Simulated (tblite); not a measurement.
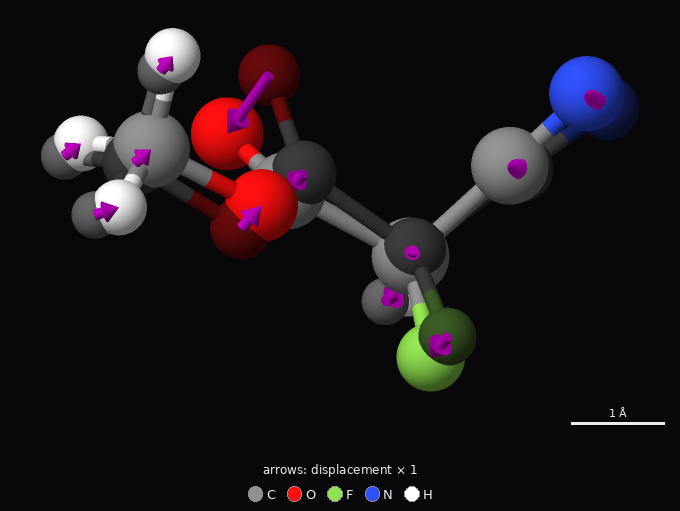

This is a relaxation of C$_{4}$H$_{4}$FNO$_{2}$. The starting structure is drawn faded, the final one solid; purple arrows show the displacements, at their true length. The two geometries are superimposed by the best rigid fit.

The picture is a ball-and-stick view, seen at a tilt.

These are results of tblite 0.8.0, GFN2-xTB geometry optimisation, gas phase, not measurements. 

Q: What happened in the run?

A: After 77 geometry steps the energy has fallen by 21.9 kJ/mol. The atom that moves furthest after the best rigid fit is an O atom (0.91 Å). Largest moves by element: O 0.91 Å, N 0.71 Å, F 0.38 Å, H 0.37 Å, C 0.32 Å. Some distances before and after: C–O 1.372 → 1.316 Å, C–C 1.506 → 1.547 Å, C–O 1.235 → 1.198 Å, C–N 1.163 → 1.141 Å. Bond angles that change, for instance: O–C–O 122.6° → 127.0°, O–C–C 125.8° → 122.4°, H–C–H 107.9° → 111.0°. Groups turn about C–C by about 45°, C–O by about 30°.
